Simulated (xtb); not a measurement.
Frequency calculation of C$_{2}$H$_{7}$BrGeO (part 1 of 2)

The run: frequency calculation of C$_{2}$H$_{7}$BrGeO. Method and program: GFN2-xTB (xtb 6.7.1).

The geometry was optimised with GFN2-xTB.

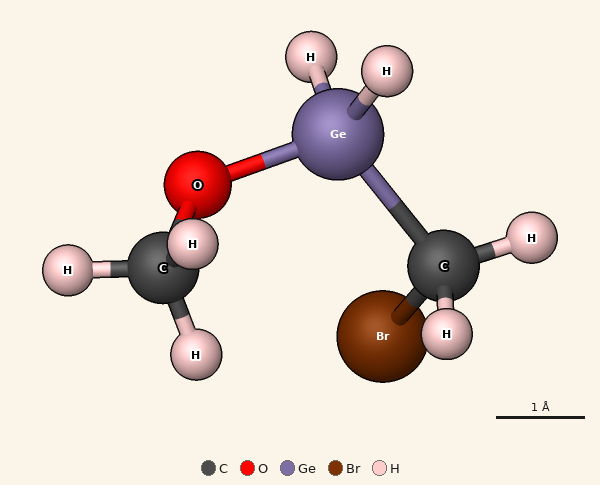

**Figure 1.** The structure as given in the input (ball-and-stick view, seen at a tilt). Sticks mark near contacts. Bond lengths as drawn: Br–C 1.94 Å, C–Ge 2.00 Å, C–H 1.09 Å, C–O 1.41 Å, Ge–H 1.49 to 1.52 Å and Ge–O 1.74 Å.

## Input (struc.tmol)
```
$coord
     -2.454206215313      1.115127386142      2.575205379073  c
     -0.469067818655      2.196560955481      1.153640004562  o
      2.142004562263      0.680433685694     -0.165369933166  ge
      1.056356903666     -2.054491345432     -2.529398417812  c
     -0.830062200242     -0.475568476523     -5.251189852371  br
     -3.632299275927      2.669994041484      3.238952783086  h
     -1.742421973211      0.066272695191      4.205131956085  h
     -3.609414692558     -0.147455329505      1.418390634622  h
      3.306321519429      2.874197846511     -1.500423645692  h
      3.786066290688     -0.450586297156      1.899949542960  h
      2.637604135708     -3.038452841263     -3.392795386892  h
     -0.190824544065     -3.436032320623     -1.652111961715  h
$end
```

## File input.inp
```
$hess
   step=0.1
$end
```

Command:
```bash
xtb struc.tmol -I input.inp --hess > run.log
```

## Log
```
* xtb version 6.7.1
   ID    Z sym.   atoms
    1    6 c      1, 4
    2    8 o      2
    3   32 ge     3
    4   35 br     5
    5    1 h      6-12

           -------------------------------------------------
          |                Calculation Setup                |
           -------------------------------------------------

          program call               : xtb struc.tmol -I input.inp --hess
          coordinate file            : struc.tmol
          omp threads                :                     1

           -------------------------------------------------
          |                 G F N 2 - x T B                 |
           -------------------------------------------------

      * Hamiltonian:
        H0-scaling (s, p, d)           1.850000    2.230000    2.230000
        zeta-weighting                 0.500000
      * Dispersion:
        s8                             2.700000
        a1                             0.520000
        a2                             5.000000
        s9                             5.000000
      * Repulsion:
        kExp                           1.500000    1.000000
        rExp                           1.000000
      * Coulomb:
        alpha                          2.000000
        third order                    shell-resolved
        anisotropic                    true
        a3                             3.000000
        a5                             4.000000
        cn-shift                       1.200000
        cn-exp                         4.000000
        max-rad                        5.000000

          ...................................................
          :                      SETUP                      :
          :.................................................:
          :  # basis functions                  39          :
          :  # atomic orbitals                  37          :
          :  # shells                           19          :
          :  # electrons                        32          :
          :  max. iterations                   250          :
          :  Hamiltonian                  GFN2-xTB          :
          :  restarted?                      false          :
          :  GBSA solvation                  false          :
          :  PC potential                    false          :
          :  electronic temp.          300.0000000     K    :
          :  accuracy                    1.0000000          :
          :  -> integral cutoff          0.2500000E+02      :
          :  -> integral neglect         0.1000000E-07      :
          :  -> SCF convergence          0.1000000E-05 Eh   :
          :  -> wf. convergence          0.1000000E-03 e    :
          :  Broyden damping             0.4000000          :
          :  net charge                          0          :
          :  unpaired electrons                  0          :
          ...................................................

 iter      E             dE          RMSdq      gap      omega  full diag
   1    -17.8558559 -0.178559E+02  0.616E+00    5.62       0.0  T
   2    -17.8524997  0.335617E-02  0.759E+00    4.89       1.0  T
   3    -18.0226166 -0.170117E+00  0.448E+00    5.06       1.0  T
   4    -18.0287027 -0.608609E-02  0.148E+00    5.00       1.0  T
   5    -18.0393914 -0.106886E-01  0.578E-01    5.00       1.0  T
   6    -18.0397590 -0.367645E-03  0.379E-01    5.03       1.0  T
   7    -18.0396540  0.104990E-03  0.371E-01    5.02       1.0  T
   8    -18.0400787 -0.424681E-03  0.139E-01    4.99       1.0  T
   9    -18.0401014 -0.226709E-04  0.399E-02    4.98       1.0  T
  10    -18.0401025 -0.111770E-05  0.161E-02    4.98       1.8  T
  11    -18.0401027 -0.213686E-06  0.351E-03    4.98       8.2  T
  12    -18.0401027 -0.237705E-07  0.154E-03    4.98      18.8  T
  13    -18.0401027 -0.634259E-09  0.109E-03    4.98      26.4  T
  14    -18.0401027 -0.327523E-08  0.340E-04    4.98      84.8  T
  15    -18.0401027 -0.107573E-09  0.942E-05    4.98     306.6  T

   *** convergence criteria satisfied after 15 iterations ***

         #    Occupation            Energy/Eh            Energy/eV
      -------------------------------------------------------------
         1        2.0000           -0.8380316             -22.8040
       ...           ...                  ...                  ...
        10        2.0000           -0.5025605             -13.6754
        11        2.0000           -0.4690431             -12.7633
        12        2.0000           -0.4604514             -12.5295
        13        2.0000           -0.4424596             -12.0399
        14        2.0000           -0.4318843             -11.7522
        15        2.0000           -0.4103328             -11.1657
        16        2.0000           -0.4035479             -10.9811 (HOMO)
        17                         -0.2206832              -6.0051 (LUMO)
        18                         -0.1386204              -3.7721
        19                         -0.1173381              -3.1929
        20                         -0.0855424              -2.3277
        21                         -0.0557582              -1.5173
       ...                                ...                  ...
        37                          1.2172676              33.1235
      -------------------------------------------------------------
                  HL-Gap            0.1828647 Eh            4.9760 eV
             Fermi-level           -0.3121155 Eh           -8.4931 eV

 SCC (total)                   0 d,  0 h,  0 min,  0.008 sec
 SCC setup                      ...        0 min,  0.000 sec (  0.998%)
 Dispersion                     ...        0 min,  0.000 sec (  0.532%)
 classical contributions        ...        0 min,  0.000 sec (  0.208%)
 integral evaluation            ...        0 min,  0.001 sec ( 14.028%)
 iterations                     ...        0 min,  0.004 sec ( 56.298%)
 molecular gradient             ...        0 min,  0.002 sec ( 26.976%)
 printout                       ...        0 min,  0.000 sec (  0.849%)

         :::::::::::::::::::::::::::::::::::::::::::::::::::::
         ::                     SUMMARY                     ::
         :::::::::::::::::::::::::::::::::::::::::::::::::::::
         :: total energy             -17.921746398937 Eh    ::
         :: gradient norm              0.000089700138 Eh/a0 ::
         :: HOMO-LUMO gap              4.976001065423 eV    ::
         ::.................................................::
         :: SCC energy               -18.040084359288 Eh    ::
         :: -> isotropic ES            0.019013963363 Eh    ::
         :: -> anisotropic ES          0.002650643978 Eh    ::
         :: -> anisotropic XC         -0.001160772781 Eh    ::
         :: -> dispersion             -0.007733070918 Eh    ::
         :: repulsion energy           0.118337960351 Eh    ::
         :: add. restraining           0.000000000000 Eh    ::
         :: total charge              -0.000000000000 e     ::
         :::::::::::::::::::::::::::::::::::::::::::::::::::::

           -------------------------------------------------
          |                Numerical Hessian                |
           -------------------------------------------------
step length          :   0.10000
SCC accuracy         :   0.30000
Hessian scale factor :   1.00000
frozen atoms in %    :   0.00000    0
RMS gradient         :   0.00009
estimated CPU  time      0.01 min

writing file <hessian>.

 projected vibrational frequencies (cm⁻¹)
eigval :       -0.00    -0.00    -0.00    -0.00     0.00     0.00
eigval :      -80.43    -7.05    74.72    94.81   156.69   224.25
eigval :      427.92   495.56   537.46   601.57   626.68   647.08
eigval :      712.07   762.21  1046.92  1059.56  1124.24  1125.38
eigval :     1131.06  1396.93  1407.87  1471.12  1477.37  1855.36
eigval :     2072.06  2938.61  2951.70  2979.09  2994.74  3012.24
           -------------------------------------------------
          |                Property Printout                |
           -------------------------------------------------

    * Orbital Energies and Occupations

         #    Occupation            Energy/Eh            Energy/eV
      -------------------------------------------------------------
         1        2.0000           -0.8380321             -22.8040
       ...           ...                  ...                  ...
         4        2.0000           -0.6196978             -16.8628
         5        2.0000           -0.6006445             -16.3444
         6        2.0000           -0.5412240             -14.7275
         7        2.0000           -0.5389375             -14.6652
         8        2.0000           -0.5378233             -14.6349
         9        2.0000           -0.5217578             -14.1978
        10        2.0000           -0.5025611             -13.6754
        11        2.0000           -0.4690435             -12.7633
        12        2.0000           -0.4604515             -12.5295
        13        2.0000           -0.4424596             -12.0399
        14        2.0000           -0.4318843             -11.7522
        15        2.0000           -0.4103335             -11.1657
        16        2.0000           -0.4035485             -10.9811 (HOMO)
        17                         -0.2206839              -6.0051 (LUMO)
        18                         -0.1386209              -3.7721
        19                         -0.1173387              -3.1929
        20                         -0.0855427              -2.3277
        21                         -0.0557586              -1.5173
        22                          0.0304272               0.8280
        23                          0.0320190               0.8713
        24                          0.0407641               1.1092
        25                          0.0430851               1.1724
        26                          0.0717917               1.9536
        27                          0.0848118               2.3078
       ...                                ...                  ...
        37                          1.2172671              33.1235
      -------------------------------------------------------------
                  HL-Gap            0.1828646 Eh            4.9760 eV
             Fermi-level           -0.3121162 Eh           -8.4931 eV

     #   Z          covCN         q      C6AA      α(0)
     1   6 c        3.665     0.050    19.997     6.414
     2   8 o        1.631    -0.334    19.617     5.978
     3  32 ge       3.776     0.235   166.835    23.183
     4   6 c        3.646    -0.036    21.570     6.674
     5  35 br       1.116    -0.162   189.533    22.198
     6   1 h        0.924     0.055     2.263     2.352
     7   1 h        0.924     0.033     2.544     2.494
     8   1 h        0.924     0.038     2.474     2.460
     9   1 h        0.940     0.022     2.697     2.568
    10   1 h        0.933    -0.012     3.280     2.832
    11   1 h        0.926     0.055     2.262     2.352
    12   1 h        0.926     0.057     2.239     2.340

 Mol. C6AA /au·bohr⁶  :       2614.464605
 Mol. C8AA /au·bohr⁸  :     115324.343815
 Mol. α(0) /au        :         81.844916

Wiberg/Mayer (AO) data.
largest (>0.10) Wiberg bond orders for each atom
```

Timing: the xtb run behind this (12 atoms in its input) took 0.48 s of wall time on one thread of Intel Xeon Platinum 8488C (Sapphire Rapids). The host was shared with other jobs, which can slow a run.
